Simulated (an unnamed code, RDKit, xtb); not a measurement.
# C5H5ClF2O: ranking a sample of isomers, part 2 of 2

Which of a sample of isomers of C5H5ClF2O is the most stable in the gas at 298.15 K, and what are its properties? The sample is small against all isomers, and the most stable one of this formula need not be in it.

xtb, the unnamed code and PySCF; isolated molecules. The steps go on from the part before.

### Step 9. Energies at the top level

Each finalist gets a single point at CCSD(T)/def2-SVP + MP2/def2-TZVPP - MP2/def2-SVP.

c887c, CCSD(T)/def2-SVP:

input.yaml reads:

```yaml
crystal:
  periodic: [false, false, false]
  atoms:
    - {symbol: C, position_ang: [-1.633713, -1.046974, 0.173079]}
    - {symbol: C, position_ang: [-0.964225, -0.124732, 1.193187]}
    - {symbol: C, position_ang: [0.271280, -0.027991, 0.251146]}
    - {symbol: C, position_ang: [-0.424324, -0.941893, -0.796038]}
    - {symbol: C, position_ang: [-0.698126, -0.365114, -2.166206]}
    - {symbol: Cl, position_ang: [-1.623430, 1.185376, -2.064642]}
    - {symbol: F, position_ang: [0.454260, -0.114305, -2.815190]}
    - {symbol: F, position_ang: [-1.404303, -1.225718, -2.911066]}
    - {symbol: O, position_ang: [-2.662456, -1.650704, 0.130099]}
    - {symbol: H, position_ang: [-0.806142, -0.586932, 2.180357]}
    - {symbol: H, position_ang: [-1.520070, 0.815999, 1.332774]}
    - {symbol: H, position_ang: [0.482683, 0.984075, -0.115908]}
    - {symbol: H, position_ang: [1.193440, -0.460485, 0.659642]}
    - {symbol: H, position_ang: [0.060783, -1.918246, -0.961583]}
basis:
  gaussian: {orbitals: def2-SVP}
correlation: {method: ccsd_t, frozen_orbitals: {Cl: 5, O: 1, F: 1, C: 1, H: 0}}
```

Launch:

```console
$ dft run input.yaml --threads 4 --pin off --max-ram 7830MiB --events-out events.jsonl --progress --plain --runs-dir runs
```

Log, shortened:

```text
Warning: RAYON_NUM_THREADS=4 ignored (pool sized by the plan → 4); use --threads N
Functional definition: HF
  name "HF"
[...]
1538 factors; integrals over basis functions are off by at most 1.4e-3 eV
[...]
mean field -25169.13391431 eV, -924.9486110992 hartree, gradient 1.6e-6 eV, S^2 0.000000; 0 other end points of the search recorded, 0 dependent functions left out
13 core orbitals not correlated: weight in the atoms' cores, before any rotation towards them, 1.000 or more for the frozen orbitals, at most 0.000 for the correlated occupied ones
reference -25169.13391431 eV, -924.9486110992 hartree; 26, 26 occupied and 116, 116 virtual orbitals, 1538 factors
second order -36.72996996 eV of doubles, -0.00000000 eV of singles
cycle   1  -37.05481907 eV  change   -3.2e-1 eV  update   1.4e-1
[...]
cycle   9  -38.16729924 eV  change   -2.8e-5 eV  update   5.5e-5
perturbative correction -1.15378667 eV, -0.0424008779 hartree
Total energy: -25208.45500021 eV, -926.3936343533 hartree
```

Run time: 49 s. Hardware: 4 threads of Arm Neoverse V2, shared host; peak memory 1.7 GiB.

### Step 10. c887c at MP2/def2-TZVPP

input.yaml reads:

```yaml
crystal:
  periodic: [false, false, false]
  atoms:
    - symbol: C
      position_ang: [-1.633713, -1.046974, 0.173079]
    - symbol: C
      position_ang: [-0.964225, -0.124732, 1.193187]
    - symbol: C
      position_ang: [0.271280, -0.027991, 0.251146]
    - symbol: C
      position_ang: [-0.424324, -0.941893, -0.796038]
    - symbol: C
      position_ang: [-0.698126, -0.365114, -2.166206]
    - symbol: Cl
      position_ang: [-1.623430, 1.185376, -2.064642]
    - symbol: F
      position_ang: [0.454260, -0.114305, -2.815190]
    - symbol: F
      position_ang: [-1.404303, -1.225718, -2.911066]
    - symbol: O
      position_ang: [-2.662456, -1.650704, 0.130099]
    - symbol: H
      position_ang: [-0.806142, -0.586932, 2.180357]
    - symbol: H
      position_ang: [-1.520070, 0.815999, 1.332774]
    - symbol: H
      position_ang: [0.482683, 0.984075, -0.115908]
    - symbol: H
      position_ang: [1.193440, -0.460485, 0.659642]
    - symbol: H
      position_ang: [0.060783, -1.918246, -0.961583]
basis:
  gaussian: {orbitals: def2-TZVPP}
correlation: {method: mp2, frozen_orbitals: {Cl: 5, O: 1, F: 1, C: 1, H: 0}}
```

Launch:

```console
$ dft run input.yaml --threads 4 --pin off --max-ram 7830MiB --events-out events.jsonl --progress --plain --runs-dir runs
```

Log:

```text
Warning: RAYON_NUM_THREADS=4 ignored (pool sized by the plan → 4); use --threads N
Functional definition: HF
  name "HF"
  exchange = exact_x
  correlation = 0
2241 factors; integrals over basis functions are off by at most 9.1e-4 eV
mean field evaluation 1: about -25181.4163 eV, gradient 5.4e1 eV
mean field evaluation 2: about -25181.8529 eV, gradient 5.5e1 eV
mean field evaluation 4: about -25188.3644 eV, gradient 6.5e0 eV
mean field evaluation 8: about -25188.5259 eV, gradient 7.3e-1 eV
mean field evaluation 16: about -25188.5293 eV, gradient 1.9e-6 eV
mean field -25188.52933454 eV, -925.6613796460 hartree, gradient 1.9e-6 eV, S^2 0.000000; 0 other end points of the search recorded, 0 dependent functions left out
13 core orbitals not correlated: weight in the atoms' cores, before any rotation towards them, 1.000 or more for the frozen orbitals, at most 0.000 for the correlated occupied ones
reference -25188.52933454 eV, -925.6613796460 hartree; 26, 26 occupied and 321, 321 virtual orbitals, 2241 factors
second order -46.86970530 eV of doubles, -0.00000000 eV of singles
Total energy: -25235.39903984 eV, -927.3838095464 hartree
```

Wall time 11 s (4 threads of Arm Neoverse V2, shared host); peak memory 1.5 GiB.

### Step 11. c580a at CCSD(T)/def2-SVP

input.yaml reads:

```yaml
crystal:
  periodic: [false, false, false]
  atoms:
    - {symbol: C, position_ang: [-0.687810, 0.166947, -1.475034]}
    - {symbol: C, position_ang: [0.442602, 0.122722, -0.457531]}
    - {symbol: C, position_ang: [0.726564, 1.508161, 0.038766]}
    - {symbol: C, position_ang: [0.311399, 2.599436, -0.614542]}
    - {symbol: C, position_ang: [-0.492920, 1.335670, -2.438693]}
    - {symbol: Cl, position_ang: [1.643927, 1.658266, 1.514245]}
    - {symbol: F, position_ang: [-1.897349, 0.365667, -0.834880]}
    - {symbol: F, position_ang: [0.665981, 1.083329, -3.143322]}
    - {symbol: O, position_ang: [-0.395090, 2.556686, -1.789640]}
    - {symbol: H, position_ang: [-0.745740, -0.771229, -2.049431]}
    - {symbol: H, position_ang: [0.145290, -0.534894, 0.373642]}
    - {symbol: H, position_ang: [1.342979, -0.315387, -0.921208]}
    - {symbol: H, position_ang: [0.481489, 3.619531, -0.271696]}
    - {symbol: H, position_ang: [-1.324957, 1.428661, -3.151925]}
basis:
  gaussian:
    orbitals: def2-SVP
correlation:
  method: ccsd_t
  frozen_orbitals: {Cl: 5, O: 1, F: 1, C: 1, H: 0}
```

Launch:

```console
$ dft run input.yaml --threads 4 --pin off --max-ram 7830MiB --events-out events.jsonl --progress --plain --runs-dir runs
```

Log, shortened:

```text
Warning: RAYON_NUM_THREADS=4 ignored (pool sized by the plan → 4); use --threads N
Functional definition: HF
  name "HF"
[...]
1534 factors; integrals over basis functions are off by at most 1.5e-3 eV
[...]
mean field -25169.24568478 eV, -924.9527185882 hartree, gradient 2.9e-6 eV, S^2 0.000000; 0 other end points of the search recorded, 0 dependent functions left out
13 core orbitals not correlated: weight in the atoms' cores, before any rotation towards them, 1.000 or more for the frozen orbitals, at most 0.000 for the correlated occupied ones
reference -25169.24568478 eV, -924.9527185882 hartree; 26, 26 occupied and 116, 116 virtual orbitals, 1534 factors
second order -36.46606671 eV of doubles, -0.00000000 eV of singles
cycle   1  -36.94949893 eV  change   -4.8e-1 eV  update   1.3e-1
[...]
cycle   9  -38.02074197 eV  change   -1.2e-5 eV  update   2.5e-5
perturbative correction -1.12366579 eV, -0.0412939563 hartree
Total energy: -25208.39009254 eV, -926.3912490405 hartree
```

Wall time 50 s (4 threads of Arm Neoverse V2, shared host); peak memory 1.6 GiB.

For c671a the log finds that unrestricted Hartree-Fock orbitals lie lower, a sign to watch the closed-shell reference there.

### Step 12. Putting it together

Energies in kcal/mol from c085a; G adds the thermal terms to the CCSD(T)/def2-SVP + MP2/def2-TZVPP - MP2/def2-SVP energy. The columns left of the relaxed level are at the tight-binding geometries.

```
label                    SMILES     spin  GFN2-xTB  HF/STO-3G  r2SCAN-D4/def2-SVP  B3LYP-D3(BJ)/def2-SVP  HF/def2-SVP  MP2/def2-SVP  CCSD(T)/def2-SVP + MP2/def2-TZVPP - MP2/def2-SVP    G  share at equilibrium     T1
c085a          O=C=C(CCl)CC(F)F  singlet       0.0        0.0                 0.0                    0.0          0.0           0.0                                               0.0  0.0                39.4 %  0.013
c580a  F[C@@H]1CC(Cl)=CO[C@H]1F  singlet     -19.5      -27.7                -2.0                   -1.0         -0.6           1.6                                              -2.9  0.1                35.9 %  0.012
c887c    O=C1CC[C@@H]1C(F)(F)Cl  singlet      -7.0      -27.0                -3.8                   -1.1          1.9          -1.9                                              -1.2  0.3                24.4 %  0.013
c671a           FC1(F)COCC=C1Cl  singlet      -9.9      -26.2                 1.7                    3.1          2.9           5.9                                               0.3  2.9                 0.3 %  0.011
c416a     FC1=C(Cl)[C@H](F)CCO1  singlet     -16.4      -33.0                -1.1                    0.7          3.6           4.1                                               0.3  3.7                 0.1 %  0.012
```

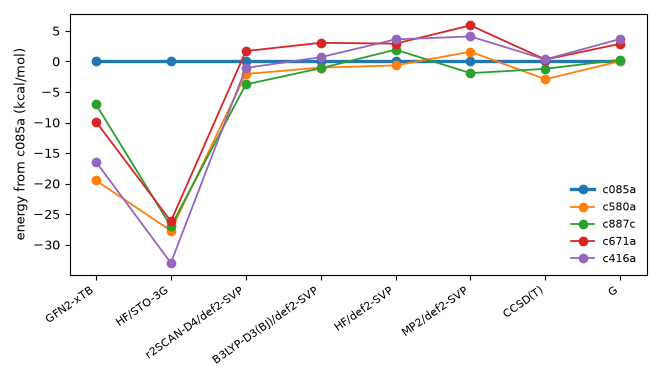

The finalists at each level, measured from c085a.

Lowest found: c085a, `O=C=C(CCl)CC(F)F`, a singlet. Bond lengths: C1–C2 1.325 Å, C2–C3 1.495 Å, C2–C4 1.513 Å, C4–C5 1.518 Å, C3–Cl6 1.834 Å, C5–F7 1.364 Å, C5–F8 1.359 Å, C1–O9 1.164 Å, C3–H10 1.096 Å, C3–H11 1.096 Å, C4–H12 1.102 Å, C4–H13 1.101 Å, C5–H14 1.105 Å. Some angles: C1–C2–C3 119.5°, C1–C2–C4 120.5°, C3–C2–C4 120.0°, C2–C1–O9 179.9°, C2–C3–Cl6 111.8°, C2–C4–C5 113.1°, C4–C5–F7 110.5°, C4–C5–F8 110.0°, F7–C5–F8 107.5°, C2–C3–H10 110.8°.

```xyz
14

C    -0.6299   -1.1052   -0.5060
C     0.1610   -0.0849   -0.2079
C     1.4440    0.0946   -0.9533
C    -0.2403    0.9109    0.8584
C    -0.9556    2.1269    0.2978
Cl    2.9021   -0.1370    0.1347
F    -0.1772    2.7521   -0.6323
F    -2.1049    1.7466   -0.3207
O    -1.3228   -2.0020   -0.7694
H     1.5319    1.1177   -1.3372
H     1.5543   -0.6166   -1.7803
H     0.6705    1.2397    1.3844
H    -0.8992    0.4555    1.6132
H    -1.2123    2.8672    1.0771
```

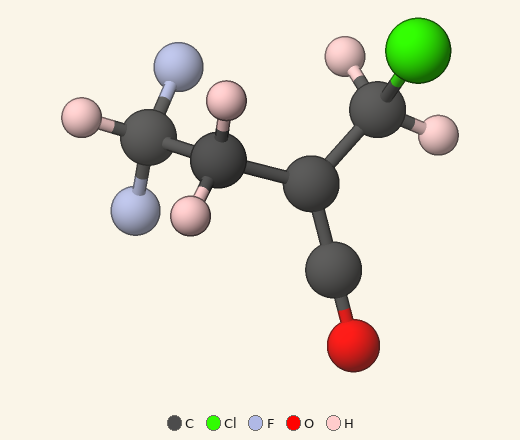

The lowest structure found, seen from a chosen angle (carbon dark grey, chlorine green, fluorine light blue, oxygen red, hydrogen pink).

### Step 13. Summary of results

The summary covers parts 1 to 2.

| quantity | value |
| --- | --- |
| lowest structure found | O=C=C(CCl)CC(F)F, singlet |
| next finalist | F[C@@H]1CC(Cl)=CO[C@H]1F, singlet, 0.1 kcal/mol higher in G |
| share at equilibrium, among the finalists | 39.4 % |
| funnel | 44 starts, 43 minima at GFN2-xTB, 16 screening runs, 6 relaxed, 5 ranked |

**Reading.** The search ends on `O=C=C(CCl)CC(F)F`. Its margin of 0.1 kcal/mol is inside the likely error of CCSD(T)/def2-SVP + MP2/def2-TZVPP - MP2/def2-SVP with harmonic terms (about 1.5 kcal/mol), so the order of the first two is not settled. The thermal terms turn the order: in electronic energy alone `F[C@@H]1CC(Cl)=CO[C@H]1F` is lowest. They come from GFN2-xTB, so the order rests on a rough term. With modes this soft, harmonic terms can't settle so small a difference. GFN2-xTB and HF/def2-SVP favour the singlet F[C@@H]1CC(Cl)=CO[C@H]1F; HF/STO-3G favours the singlet FC1=C(Cl)[C@H](F)CCO1; r2SCAN-D4/def2-SVP, B3LYP-D3(BJ)/def2-SVP and MP2/def2-SVP favour the singlet O=C1CC[C@@H]1C(F)(F)Cl. 5 minima inside the window were never screened. Lowest found is not proven lowest: the search is finite, and each finalist counts with one conformer. Patterns outside the rules of the enumeration were met only by chance.
